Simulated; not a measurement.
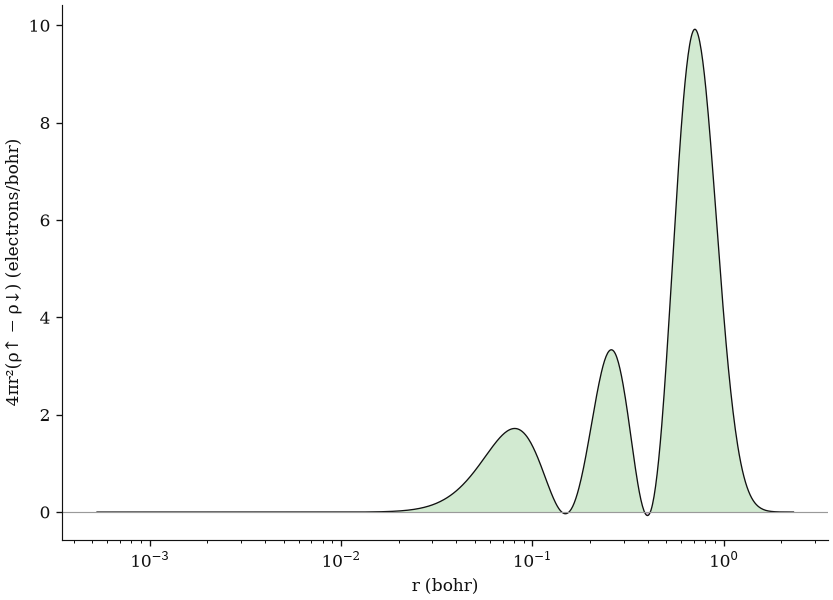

The Am²²⁺ ion in the configuration [Xe] 4f14 5d5 (high spin). Computed with the in-house radial solver: scalar-relativistic Kohn-Sham, PBE, spin-polarised, spherical densities, point nucleus.

The plot shows the radial spin density.

Describe it and give its main numbers.

The curve integrates to 5 unpaired electrons, held by 5d (+5). Its largest value, 9.92 electrons/bohr, lies near r = 0.71 bohr. Regions of the opposite sign are negligible.

Run time: the run behind this took 0.28 s of wall time on one thread (processor not recorded).
